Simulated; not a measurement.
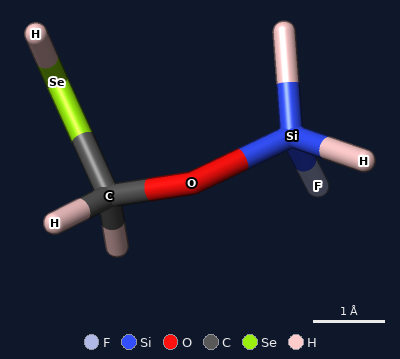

Starting structure of CH5FOSeSi. The picture is a stick view, seen face on.

The start comes from PBE-D4/def2-SVP.

Level of theory: RKS PBE0-D4/def2-TZVP.

The input:
```yaml
crystal:
  periodic: [false, false, false]
  atoms:
    - {symbol: F, position_ang: [-2.117086, 0.759073, -0.776489]}
    - {symbol: Si, position_ang: [-0.574662, 0.634623, -1.312486]}
    - {symbol: O, position_ang: [0.156109, -0.677337, -0.563953]}
    - {symbol: C, position_ang: [0.156118, -0.951981, 0.806855]}
    - {symbol: Se, position_ang: [0.802127, 0.523222, 1.982091]}
    - {symbol: H, position_ang: [0.109789, 1.932955, -1.027215]}
    - {symbol: H, position_ang: [-0.575440, 0.270211, -2.760992]}
    - {symbol: H, position_ang: [0.796380, -1.836566, 0.988924]}
    - {symbol: H, position_ang: [-0.866044, -1.153646, 1.195818]}
    - {symbol: H, position_ang: [2.195808, 0.448246, 1.470248]}
basis:
  gaussian: {orbitals: def2-TZVP}
hamiltonian: {xc: pbe0, dispersion: d4}
relax: {f_tol: 0.005, max_steps: 150}
```

Question: Predict the outcome.

Answer: After 12 accepted moves (13 points after the start) the energy has fallen by 0.087 eV. The largest force component goes from 1.2 to 0.004 eV/Å. The line search rejected the trial step at point 11 of the run, counted from 0. The largest move after the best rigid fit is that of F1, 0.16 Å. By element the largest moves are F 0.16 Å, H 0.14 Å, Se 0.10 Å, O 0.05 Å, Si 0.03 Å, C 0.02 Å. Some distances before and after: Si2–Se5 3.572 → 3.489 Å, Si2–O3 1.678 → 1.635 Å, F1–Si2 1.638 → 1.596 Å, C4–Se5 1.994 → 1.963 Å.

History of the run:

```
step  E − E(0), eV  largest force component, eV/Å      note
   0        0.0000                         1.2330          
   1       -0.0641                         0.7278          
   2       -0.0819                         0.1038          
   3       -0.0853                         0.0711          
   4       -0.0858                         0.0362          
   5       -0.0863                         0.0437          
   6       -0.0869                         0.0387          
   7       -0.0870                         0.0216          
   8       -0.0872                         0.0279          
   9       -0.0874                         0.0336          
  10       -0.0874                         0.0294          
  11       -0.0874                         0.0261  rejected
  12       -0.0875                         0.0080          
  13       -0.0875                         0.0040
```

Final geometry:

```xyz
10

F    -2.0236    0.8748   -0.7170
Si   -0.5568    0.6228   -1.2943
O     0.1040   -0.6829   -0.5647
C     0.1595   -0.9692    0.7969
Se    0.7056    0.5168    1.9568
H     0.2192    1.8602   -1.0803
H    -0.6613    0.2497   -2.7180
H     0.8590   -1.7890    0.9473
H    -0.8224   -1.2558    1.1818
H     2.0999    0.5214    1.4943
```

After the run, drawn alike:

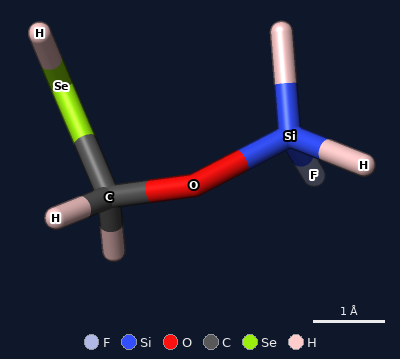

Cost: a run of the PBE0-D4/def2-TZVP relaxation behind this (10 atoms in its input) took 52 s on 4 threads of Intel Xeon Platinum 8488C. The host was shared with other jobs. The program was a development build.
